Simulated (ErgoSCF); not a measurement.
# One shape, several levels: NH3 (ammonia)

Wanted: a comparison of 6 runs (HF/6-31+G*, HF/def2-SVP, B3LYP/6-31G*, PBE with 40 % exact exchange/6-31G*, UHSE(Ergo)/pc-1, PBE0/def2-SVPD) of NH3 (ammonia). 

Program for the calculation: ErgoSCF 3.8.

3 further runs of the same task are left out: 3 set aside as unsound or not needed.

### 1 The molecule

NH3: 4 atoms, total charge 0, spin state singlet. As SMILES, `N`. The coordinates come from a GFN2-xTB relaxation.

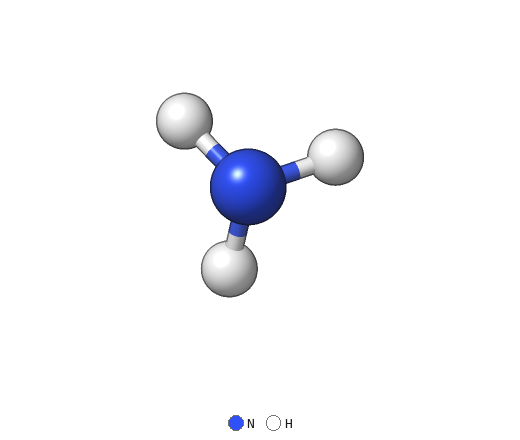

Viewed from a chosen angle; nitrogen blue, hydrogen white.

### 2 The energy at HF/6-31+G(d) (spherical functions) (run 1)

job.ego

```
set_nthreads(1)
molecule_inline
N   -0.12880373   0.45888219   0.20420381
H    0.92961297  -0.56780601   1.42368187
H   -1.68556011  -0.56808947  -0.22364909
H    0.88475087   0.67699438  -1.40423659
EOF
scf.max_number_of_iterations = 120
scf.use_diagonalization = 1
basis = "6-31+G*"
scf.output_mulliken_pop = 1
tmpdir = "."
run "HF"
```

The basis set 6-31+G* is read from a file made from the Basis Set Exchange's data (not shown).

Started as:

```sh
$ ergo job.ego
```

The log of the run:

```text
[...]
INSC SCF_general constructor, number of basis functions: 24
[...]
INSC Energy   1 =        -22.30313720581
[...]
INDE E_LUMO =          0.11495842731
[...]
INSC Energy  12 =        -56.18869355118  ( diff     -0.000000000002473 )
[...]
RESC CONVERGED after  12 iterations.
RESC FINAL ENERGY:        -56.18869355118
[...]
INSC SCF: dipole_moment_x [atomic units] =       0.18392603
INSC SCF: dipole_moment_y [atomic units] =      -0.65584144
INSC SCF: dipole_moment_z [atomic units] =      -0.29172777
[...]
```

It took 0.7 s on 1 thread of Arm Neoverse V2, shared host; peak memory 0.26 GiB.

### 3 A single-point energy at HF/def2-SVP (run 2)

molecule.xyz

```xyz
4

N     -0.068160     0.242830     0.108060
H      0.491930    -0.300470     0.753380
H     -0.891960    -0.300620    -0.118350
H      0.468190     0.358250    -0.743090
```

input.ego

```
# HF on H3N
set_nthreads("env")
molecule "molecule.xyz"
scf.max_number_of_iterations = 120
basis = "def2-SVP"
tmpdir = "."
scf.use_diagonalization = 1
scf.output_mulliken_pop = 1
run "HF"
```

The basis set def2-SVP is read from a file made from the Basis Set Exchange's data (not shown).

Started as:

```sh
$ ergo input.ego
```

The log of the run:

```text
[...]
INSC SCF_general constructor, number of basis functions: 29
[...]
INSC Energy   1 =        -16.90432663986
[...]
INDE E_LUMO =          0.17776988183
[...]
INSC Energy  13 =        -56.14869160996  ( diff     -0.000000000000625 )
[...]
RESC CONVERGED after  13 iterations.
RESC FINAL ENERGY:        -56.14869160996
[...]
INSC SCF: dipole_moment_x [atomic units] =       0.16955811
INSC SCF: dipole_moment_y [atomic units] =      -0.60468407
INSC SCF: dipole_moment_z [atomic units] =      -0.26895728
[...]
```

Run time: 0.95 s. Hardware: 1 thread of Arm Neoverse V2, shared host; peak memory 0.26 GiB.

Runs 3 to 5 aren't shown in full; the table further down has their settings and results.

### 4 A single-point energy at PBE0/def2-SVPD (run 6)

ergo.in

```
set_nthreads(1)
molecule_inline
N     -0.12880373     0.45888219     0.20420381
H      0.92961297    -0.56780601     1.42368187
H     -1.68556011    -0.56808947    -0.22364909
H      0.88475087     0.67699438    -1.40423659
EOF
basis = "def2-SVPD"
tmpdir = "."
scf.max_number_of_iterations = 120
XC.angint = 41
scf.use_diagonalization = 1
XC.sparse_mode = 0
XC.radint = 1e-11
scf.output_mulliken_pop = 1
run "PBE0"
```

The basis set def2-SVPD is read from a file made from the Basis Set Exchange's data (not shown).

Started as:

```sh
$ ergo ergo.in
```

The log of the run:

```text
[...]
INDF Weighted mixed functional:
[...]
INSC Energy   1 =        -16.26342407554
[...]
INDE E_LUMO =          0.03729485242
[...]
INSC Energy  13 =        -56.45342854925  ( diff     -0.000000000004448 )
[...]
RESC CONVERGED after  13 iterations.
RESC FINAL ENERGY:        -56.45342854925
[...]
INSC SCF: dipole_moment_x [atomic units] =       0.14731063
INSC SCF: dipole_moment_y [atomic units] =      -0.52528278
INSC SCF: dipole_moment_z [atomic units] =      -0.23365351
[...]
```

Wall time 3 s (1 thread of Arm Neoverse V2, shared host); peak memory 0.26 GiB.

### 5 All runs side by side

| run | level | integration grid | radint | energy (Eh) | dipole moment (D) | wall time |
| --- | --- | --- | --- | --- | --- | --- |
| 1 | HF/6-31+G* (spherical functions) | – | – | -56.188694 | 1.88 | 0.7 s |
| 2 | HF/def2-SVP | – | – | -56.148692 | 1.74 | 0.95 s |
| 3 | B3LYP/6-31G* (spherical functions) | Turbo | 1e-11 | -56.546466 | 1.80 | 1.1 s |
| 4 | PBE with 40 % exact exchange/6-31G* (spherical functions) | HiCu | – | -56.480864 | 1.87 | 1.9 s |
| 5 | UHSE(Ergo)/pc-1 | GC2 | – | -56.572523 | 1.72 | 2.4 s |
| 6 | PBE0/def2-SVPD | Turbo | 1e-11 | -56.453429 | 1.51 | 3 s |

### 6 What came out

```
            quantity         value
 run 6: total energy  -56.45343 Eh
run 6: dipole moment        1.51 D
```

In words: The dipole moment (its size) runs from 1.51 D (PBE0/def2-SVPD) to 1.88 D (HF/6-31+G*). The two ends differ in method and basis. Totals of different functionals can't be ranked against each other. All runs together took 10 s, the longest 3 s.
